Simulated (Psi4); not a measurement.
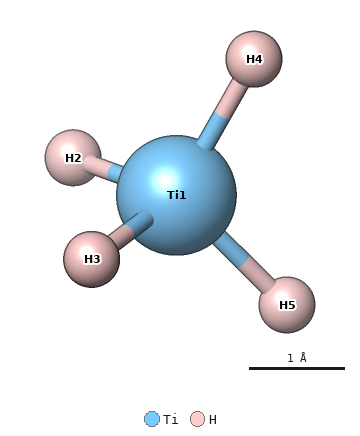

Fig. 1: The structure (ball-and-stick view, seen at a tilt; atoms are numbered from 1 in the order of the input). Sticks mark near contacts.

TiH$_{4}$: field calculation

The run: field calculation of TiH$_{4}$, SMILES [H][Ti]([H])([H])[H]. Method and program: SCS-OMP2/6-31G**, RHF, in an applied electric field (Psi4 1.11).

The geometry comes from this level: GFN2-xTB.

The program's output:
```
h
    h
    h

    -----------------------------------------------------------------------

    Memory:     1.5 GiB
    Threads:    1
                ecpint, einsums, f̶o̶r̶t̶e̶, gauxc, gcp, g̶d̶m̶a̶, geometric, g̶p̶u̶_̶d̶f̶c̶c̶,
                i̶n̶t̶e̶g̶r̶a̶t̶o̶r̶x̶x̶, i̶p̶i̶, libefp, m̶d̶i̶, m̶p̶2̶d̶, m̶r̶c̶c̶, ooo,
                o̶p̶e̶n̶f̶e̶r̶m̶i̶o̶n̶p̶s̶i̶4̶, pcmsolver, p̶s̶i̶4̶f̶o̶c̶k̶c̶i̶, p̶s̶i̶x̶a̶s̶,
                p̶y̶e̶i̶n̶s̶u̶m̶s̶, r̶e̶s̶p̶, s̶i̶m̶i̶n̶t̶, s̶n̶s̶m̶p̶2̶,
                v̶2̶r̶d̶m̶_̶c̶a̶s̶s̶c̶f̶

   => Loading Basis Set <=

    Name: 6-31G**
    Role: ORBITAL
    Keyword: BASIS

         ---------------------------------------------------------
                                   SCF
                              RHF Reference
                        1 Threads,   1525 MiB Core
         ---------------------------------------------------------

  ==> Geometry <==

    Molecular point group: c1
    Full point group: C1

    Geometry (in Angstrom), charge = 0, multiplicity = 1:

       Center              X                  Y                   Z               Mass
    ------------   -----------------  -----------------  -----------------  -----------------
         TI          -0.000010000000    -0.000210000000    -0.000150000000    47.947941980000
         H            0.010960000000    -0.016820000000     1.730970000000     1.007825032230
         H            1.628940000000     0.010440000000    -0.586290000000     1.007825032230
         H           -0.824250000000     1.416520000000    -0.557510000000     1.007825032230
         H           -0.815640000000    -1.409940000000    -0.587010000000     1.007825032230

  Running in c1 symmetry.

  Rotational constants: A =      2.09376  B =      2.09311  C =      2.09170 [cm^-1]
  Rotational constants: A =  62769.20534  B =  62749.85194  C =  62707.51951 [MHz]
  Nuclear repulsion =   28.021829929093325

  Charge       = 0
  Multiplicity = 1
  Electrons    = 26
  Nalpha       = 13
  Nbeta        = 13

  ==> Algorithm <==

  SCF Algorithm Type is DISK_DF.
  DIIS enabled.
  MOM disabled.
  Fractional occupation disabled.
  Guess Type is SAD.
  Energy threshold   = 1.00e-08
  Density threshold  = 1.00e-08
  Integral threshold = 1.00e-12

  ==> Primary Basis <==

  Basis Set: 6-31G**
    Blend: 6-31G**
    Number of shells: 24
    Number of basis functions: 59
    Number of Cartesian functions: 59
    Spherical Harmonics?: false
    Max angular momentum: 3

   => Loading Basis Set <=

    Name: (6-31G** AUX)
    Role: JKFIT
    Keyword: DF_BASIS_SCF

  ==> Integral Setup <==

  ==> DiskDFJK: Density-Fitted J/K Matrices <==

    J tasked:                  Yes
    K tasked:                  Yes
    wK tasked:                  No
    Integrals threads:           1
    Memory [MiB]:             1144
    Algorithm:                Core
    Integral Cache:           NONE
    Schwarz Cutoff:          1E-12
    Fitting Condition:       1E-10

   => Auxiliary Basis Set <=

  Basis Set: (6-31G** AUX)
    Blend: CC-PVDZ-JKFIT + DEF2-UNIVERSAL-JKFIT
    Number of shells: 94
    Number of basis functions: 477
    Number of Cartesian functions: 477
    Spherical Harmonics?: false
    Max angular momentum: 6

  Perturbing V by 0.001000 mu(y).
  Minimum eigenvalue in the overlap matrix is 5.8839396798E-03.
  Reciprocal condition number of the overlap matrix is 1.1471610727E-03.
    Using symmetric orthogonalization.

  ==> Pre-Iterations <==

  SCF Guess: Superposition of Atomic Densities via on-the-fly atomic UHF (no occupation information).

   -------------------------
    Irrep   Nso     Nmo
   -------------------------
     A         59      59
   -------------------------
    Total      59      59
   -------------------------

  ==> Iterations <==

                           Total Energy        Delta E     RMS |[F,P]|

   @DF-RHF iter SAD:  -849.49246753403531   -8.49492e+02   0.00000e+00
   @DF-RHF iter   1:  -850.38429553353524   -8.91828e-01   8.68221e-03 DIIS/ADIIS
   @DF-RHF iter   2:  -850.40334880918738   -1.90533e-02   1.01760e-02 DIIS/ADIIS
   @DF-RHF iter   3:  -850.53187422586950   -1.28525e-01   4.76517e-04 DIIS/ADIIS
   @DF-RHF iter   4:  -850.53237805948447   -5.03834e-04   1.08605e-04 SOSCF, nmicro=5
   @DF-RHF iter   5:  -850.53241083653006   -3.27770e-05   7.90920e-07 SOSCF, nmicro=5
   @DF-RHF iter   6:  -850.53241083868215   -2.15209e-09   5.02454e-08 SOSCF, nmicro=5
   @DF-RHF iter   7:  -850.53241083868829   -6.13909e-12   1.63326e-09 SOSCF, nmicro=conv
  Energy and wave function converged.

  ==> Post-Iterations <==

    Orbital Energies [Eh]
    ---------------------

    Doubly Occupied:

       1A   -183.464912     2A    -21.659852     3A    -18.026686
       4A    -18.026667     5A    -18.026644     6A     -3.048580
       7A     -1.959540     8A     -1.959481     9A     -1.959413
      10A     -0.484518    11A     -0.452883    12A     -0.452344
      13A     -0.451762

    Virtual:

      14A      0.023743    15A      0.024233    16A      0.024707
      17A      0.081713    18A      0.081750    19A      0.099074
      20A      0.135947    21A      0.136149    22A      0.136560
      23A      0.274312    24A      0.274463    25A      0.274577
      26A      0.296033    27A      0.617182    28A      1.010987
      29A      1.010989    30A      1.013890    31A      1.014404
      32A      1.015046    33A      1.201697    34A      1.365091
      35A      1.365384    36A      1.365548    37A      1.823824
      38A      1.824004    39A      1.824092    40A      2.041166
      41A      2.041322    42A      2.041447    43A      2.043557
      44A      2.191603    45A      2.191679    46A      2.191760
      47A      2.467489    48A      2.467728    49A      2.468029
      50A      2.508199    51A      2.508442    52A      2.544724
      53A      2.544985    54A      2.545235    55A      3.135317
      56A      3.135925    57A      3.136268    58A      3.233304
      59A      5.480088

    Final Occupation by Irrep:
              A
    DOCC [    13 ]
    NA   [    13 ]
    NB   [    13 ]

  @DF-RHF Final Energy:  -850.53241083868829

   => Energetics <=

    Nuclear Repulsion Energy =             28.0218299290933253
    One-Electron Energy =               -1217.1619173685530768
    Two-Electron Energy =                 338.6076766007713559
    Total Energy =                       -850.5324108386882926

Computation Completed

Properties will be evaluated at   0.000000,   0.000000,   0.000000 [a0]

Properties computed using the SCF density matrix

 Multipole Moments:

 ------------------------------------------------------------------------------------
     Multipole            Electronic (a.u.)      Nuclear  (a.u.)        Total (a.u.)
 ------------------------------------------------------------------------------------

 L = 1.  Multiply by 2.5417464519 to convert [e a0] to [Debye]
 Dipole X            :          0.0002693           -0.0003968           -0.0001276
 Dipole Y            :         -0.0320832           -0.0083526           -0.0404358
 Dipole Z            :          0.0054050           -0.0059337           -0.0005287
 Magnitude           :                                                    0.0404394

 ------------------------------------------------------------------------------------

	total time  =          1 seconds =       0.02 minutes
 MINTS: Wrapper to libmints.

   Calculation information:
      Number of threads:                 1
      Number of atoms:                   5
      Number of AO shells:              24
      Number of SO shells:              24
      Number of primitives:             63
      Number of atomic orbitals:        59
      Number of basis functions:        59

      Number of irreps:                  1
      Integral cutoff                 1.00e-12
      Number of functions per irrep: [  59 ]

 OEINTS: Overlap, kinetic, potential, dipole, and quadrupole integrals
         stored in file 35.

      Computing two-electron integrals...done
      Computed 1297219 non-zero two-electron integrals.
        Stored in file 33.

  Module OCC Options:
  ----------------------------------------------------------------------------
  ACTIVE                        => (empty)
  BASIS_RELATIVISTIC            => (empty)
  BENCH                         => (empty)
  CACHELEVEL                    => (empty)
  CCL_ENERGY                    => (empty)
  CC_MAXITER                    => (empty)
  CC_TYPE                       => (empty)
  CEPA_OS_SCALE                 => (empty)
  CEPA_SOS_SCALE                => (empty)
  CEPA_SS_SCALE                 => (empty)
  CEPA_TYPE                     => (empty)
  CI_TYPE                       => (empty)
  CUBEPROP_BASIS_FUNCTIONS      => (empty)
  CUBEPROP_FILEPATH             => (empty)
  CUBEPROP_ISOCONTOUR_THRESHOLD => (empty)
  CUBEPROP_ORBITALS             => (empty)
  CUBEPROP_TASKS                => (empty)
  CUBIC_BASIS_TOLERANCE         => (empty)
  CUBIC_BLOCK_MAX_POINTS        => (empty)
  CUBIC_GRID_OVERAGE            => (empty)
  CUBIC_GRID_SPACING            => (empty)
  CUTOFF                        => (empty)
  DDX                           => (empty)
  DEBUG                         => (empty)
  DERTYPE                       => (empty)
  DF_BASIS_CC                   => (empty)
  DIE_IF_NOT_CONVERGED          => (empty)
  DIIS_MAX_VECS                 => (empty)
  DIIS_MIN_VECS                 => (empty)
  DKH_ORDER                     => (empty)
  DOCC                          => (empty)
  DO_DIIS                       => (empty)
  DO_LEVEL_SHIFT                => (empty)
  DO_SCS                        => (empty)
  DO_SOS                        => (empty)
  E3_SCALE                      => (empty)
  EA_POLES                      => (empty)
  EKT_EA                        => (empty)
  EKT_IP                        => (empty)
  EP_EA_POLES                   => (empty)
  EP_IP_POLES                   => (empty)
  EP_MAXITER                    => (empty)
  EXTERNAL_POTENTIAL_SYMMETRY   => (empty)
  E_CONVERGENCE                 => 1e-06           !
  FREEZE_CORE                   => (empty)
  FREEZE_CORE_POLICY            => (empty)
  FROZEN_DOCC                   => (empty)
  FROZEN_UOCC                   => (empty)
  INTEGRAL_PACKAGE              => (empty)
  IP_POLES                      => (empty)
  LEVEL_SHIFT                   => (empty)
  LITERAL_CFOUR                 => (empty)
  LS_THC_BASIS_TOLERANCE        => (empty)
  LS_THC_DF                     => (empty)
  LS_THC_PRUNING_SCHEME         => (empty)
  LS_THC_RADIAL_POINTS          => (empty)
  LS_THC_SPHERICAL_POINTS       => (empty)
  LS_THC_S_EPSILON              => (empty)
  LS_THC_WEIGHTS_TOLERANCE      => (empty)
  MAT_NUM_COLUMN_PRINT          => (empty)
  MAX_MOGRAD_CONVERGENCE        => (empty)
  MAX_RADIAL_MOMENT             => (empty)
  MBIS_D_CONVERGENCE            => (empty)
  MBIS_MAXITER                  => (empty)
  MBIS_PRUNING_SCHEME           => (empty)
  MBIS_RADIAL_POINTS            => (empty)
  MBIS_SPHERICAL_POINTS         => (empty)
  MOGRAD_DAMPING                => (empty)
  MOLDEN_WITH_VIRTUAL           => (empty)
  MO_MAXITER                    => (empty)
  MO_READ                       => (empty)
  MO_STEP_MAX                   => (empty)
  MO_WRITE                      => (empty)
  MP2_OS_SCALE                  => (empty)
  MP2_SOS_SCALE                 => (empty)
  MP2_SOS_SCALE2                => (empty)
  MP2_SS_SCALE                  => (empty)
  MP2_TYPE                      => CONV            !
  MP_TYPE                       => (empty)
  NAT_ORBS                      => (empty)
  NUM_FROZEN_DOCC               => (empty)
  NUM_FROZEN_UOCC               => (empty)
  NUM_GPUS                      => (empty)
  OCC_ORBS_PRINT                => (empty)
  OEPROP                        => (empty)
  OPT_METHOD                    => (empty)
  ORBITAL_OPTIMIZER_PACKAGE     => (empty)
  ORB_OPT                       => TRUE            !
  ORB_RESP_SOLVER               => (empty)
  ORTH_TYPE                     => (empty)
  OS_SCALE                      => (empty)
  PARENT_SYMMETRY               => (empty)
  PCG_BETA_TYPE                 => (empty)
  PCG_CONVERGENCE               => (empty)
  PCG_MAXITER                   => (empty)
  PCM                           => (empty)
  PE                            => (empty)
  PRINT                         => (empty)
  PRINT_NOONS                   => (empty)
  PROPERTIES                    => (empty)
  PROPERTIES_ORIGIN             => (empty)
  PUREAM                        => (empty)
  QC_MODULE                     => (empty)
  RAS1                          => (empty)
  RAS2                          => (empty)
  RAS3                          => (empty)
  RAS4                          => (empty)
  RELATIVISTIC                  => (empty)
  RELAXED                       => (empty)
  REMP_A                        => (empty)
  RESTRICTED_DOCC               => (empty)
  RESTRICTED_UOCC               => (empty)
  RMS_MOGRAD_CONVERGENCE        => (empty)
  R_CONVERGENCE                 => (empty)
  SCF_TYPE                      => DISK_DF         !
  SCREENING                     => CSAM            !
  SCS_TYPE                      => (empty)
  SOCC                          => (empty)
  SOS_TYPE                      => (empty)
  SPIN_SCALE_TYPE               => SCS             !
  SS_SCALE                      => (empty)
  SYMMETRIZE                    => (empty)
  TPDM_ABCD_TYPE                => (empty)
  WFN                           => (empty)
  WFN_TYPE                      => OMP2            !
  WRITER_FILE_LABEL             => (empty)
  ZORA_BASIS_TOLERANCE          => (empty)
  ZORA_NR_DEBUG                 => (empty)
  ZORA_PRUNING_SCHEME           => (empty)
  ZORA_RADIAL_POINTS            => (empty)
  ZORA_SPHERICAL_POINTS         => (empty)

 ==============================================================================
 ==============================================================================
 ==============================================================================

                             OMP2 (OO-MP2)

 ==============================================================================
 ==============================================================================
 ==============================================================================

	For this energy convergence, default RMS orbital gradient is:     3.16e-07
	For this energy convergence, default MAX orbital gradient is:     2.00e-06
	MO spaces per irreps...

	IRREP   FC    OCC   VIR  FV
	==============================
	   A     0    13    46    0
	==============================

	Memory is   1600 MB
	Cost of iabc is      8 MB
	Cost of abcd is     32 MB
	Switching to the incore algorithm for iabc..
	Switching to the incore algorithm for abcd..

	Computing MP2 energy using SCF MOs (Canonical MP2)...
	==============================================================================
	Nuclear Repulsion Energy (a.u.)    :    28.02182992909333
	SCF Energy (a.u.)                  :  -850.53241083868829
	REF Energy (a.u.)                  :  -850.53241733775860
	Alpha-Alpha Contribution (a.u.)    :    -0.04920120054691
	Alpha-Beta Contribution (a.u.)     :    -0.29192082620327
	Beta-Beta Contribution (a.u.)      :    -0.04920120054691
	Scaled_SS Correlation Energy (a.u.):    -0.03280080036461
	Scaled_OS Correlation Energy (a.u.):    -0.35030499144392
	SCS-MP2 Total Energy (a.u.)        :  -850.91552312956719
	SOS-MP2 Total Energy (a.u.)        :  -850.91191441182286
	SCSN-MP2 Total Energy (a.u.)       :  -850.70560556368366
	SCS-MP2-VDW Total Energy (a.u.)    :  -850.95527719584561
	SOS-PI-MP2 Total Energy (a.u.)     :  -850.94110649444315
	MP2 Correlation Energy (a.u.)      :    -0.39032322729709
	MP2 Total Energy (a.u.)            :  -850.92274056505573
	==============================================================================

	Number of independent-pairs: 598

 ==============================================================================
 ================ Performing OMP2 iterations... ===============================
 ==============================================================================
	            Minimizing MP2-L Functional
	            ---------------------------
 Iter       E_total           DE           RMS MO Grad      MAX MO Grad      RMS T2
 ----    ---------------    ----------     -----------      -----------     ----------
   1     -850.9309805234     -8.24e-03       4.94e-03         3.96e-02        4.03e-05
   2     -850.9324725480     -1.49e-03       4.06e-03         2.73e-02        8.86e-06
   3     -850.9345697984     -2.10e-03       1.22e-03         9.53e-03        9.29e-06
   4     -850.9344165622      1.53e-04       1.48e-04         1.17e-03        2.21e-06
   5     -850.9359756990     -1.56e-03       1.62e-04         1.21e-03        6.33e-07
   6     -850.9352442328      7.31e-04       1.26e-04         1.05e-03        4.12e-07
   7     -850.9359010374     -6.57e-04       8.44e-06         7.15e-05        7.52e-08
   8     -850.9357532696      1.48e-04       1.61e-05         1.38e-04        2.87e-08
   9     -850.9358061632     -5.29e-05       1.62e-06         1.88e-05        3.41e-09
  10     -850.9357717117      3.45e-05       2.55e-06         2.13e-05        3.47e-09
  11     -850.9357779738     -6.26e-06       2.05e-07         1.62e-06        1.42e-09
  12     -850.9357742544      3.72e-06       1.46e-07         1.47e-06        7.16e-10
  13     -850.9357731303      1.12e-06       2.59e-07         1.94e-06        4.67e-10
  14     -850.9357740484     -9.18e-07       1.43e-07         1.14e-06        3.58e-10

 ==============================================================================
 ======================== OMP2 ITERATIONS ARE CONVERGED =======================
 ==============================================================================

	Computing MP2 energy using optimized MOs...
	==============================================================================
	Nuclear Repulsion Energy (a.u.)    :    28.02182992909333
	SCF Energy (a.u.)                  :  -850.53241083868829
	REF Energy (a.u.)                  :  -850.51799698639479
	Alpha-Alpha Contribution (a.u.)    :    -0.05333635216843
	Alpha-Beta Contribution (a.u.)     :    -0.31110349799858
	Beta-Beta Contribution (a.u.)      :    -0.05333635216843
	Scaled_SS Correlation Energy (a.u.):    -0.03555756811229
	Scaled_OS Correlation Energy (a.u.):    -0.37332419759830
	SCS-MP2 Total Energy (a.u.)        :  -850.92687875210549
	SOS-MP2 Total Energy (a.u.)        :  -850.89132118399311
	SCSN-MP2 Total Energy (a.u.)       :  -850.70574094602762
	SCS-MP2-VDW Total Energy (a.u.)    :  -850.96954581600130
	SOS-PI-MP2 Total Energy (a.u.)     :  -850.95354188359283
	MP2 Correlation Energy (a.u.)      :    -0.41777620233544
	MP2 Total Energy (a.u.)            :  -850.93577318873020
	==============================================================================

	==============================================================================
	================ OMP2 FINAL RESULTS ==========================================
	==============================================================================
	Nuclear Repulsion Energy (a.u.)    :    28.02182992909333
	SCF Energy (a.u.)                  :  -850.53241083868829
	REF Energy (a.u.)                  :  -850.51799698639479
	SCS-OMP2 Total Energy (a.u.)       :  -850.92687875210549
	SOS-OMP2 Total Energy (a.u.)       :  -850.89132118399311
	OMP2 Correlation Energy (a.u.)     :    -0.40336320967879
	Eomp2 - Eref (a.u.)                :    -0.41777706197229
	OMP2 Total Energy (a.u.)           :  -850.93577404836708
	==============================================================================

	total time  =          9 seconds =       0.15 minutes
```

Standard output:
```
scs-omp2 energy: -850.9268787521 Eh
```

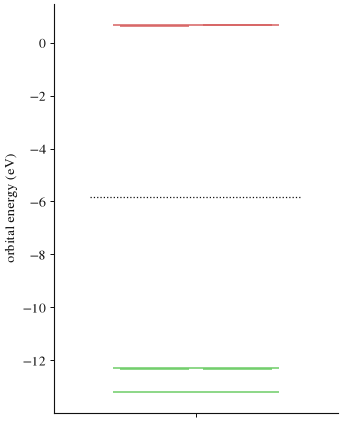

Fig. 2: Orbital energies near the frontier (SCF reference); the dotted line parts filled from empty levels, and levels within 0.02 eV of each other stand side by side. Highest filled −12.29 eV, lowest empty 0.65 eV, 12.94 eV apart.

This output came from the following input.

Input file (calc.py):
```python
import psi4

psi4.set_memory(1600000000)
psi4.set_num_threads(1)
psi4.set_output_file('run.log', False)

geom = psi4.geometry("""
0 1
Ti    -0.000010    -0.000210    -0.000150
H      0.010960    -0.016820     1.730970
H      1.628940     0.010440    -0.586290
H     -0.824250     1.416520    -0.557510
H     -0.815640    -1.409940    -0.587010
symmetry c1
no_reorient
no_com
""")

psi4.set_options({
    'basis': '6-31G**',
    'reference': 'rhf',
    'scf_type': 'disk_df',
    'mp2_type': 'conv',
    'perturb_h': True,
    'perturb_with': 'dipole',
    'perturb_dipole': [0.0, 0.001, 0.0],
    'soscf': True,
    'screening': 'csam',
})

E = psi4.energy("scs-omp2", molecule=geom)
print(f'scs-omp2 energy: {E:.10f} Eh')
```

Run as:
```bash
python calc.py
```

Results in brief:

| quantity | value |
| --- | --- |
| outcome | converged |
| total energy | −850.926879 hartree |
| SCF energy | −850.532411 hartree |
| MP2 energy | −850.922741 hartree |
| correlation energy | −0.394468 hartree |
| basis functions | 59 |
| HOMO of the SCF reference | −12.29 eV |
| LUMO of the SCF reference | 0.65 eV |
| hardware | 1 thread of AMD EPYC (Zen 3), 24 GiB of memory available, shared host |
| wall time | 12 s |
| peak memory | 0.27 GiB |

Settings chosen away from the usual ones: soscf set to true; screening set to csam.
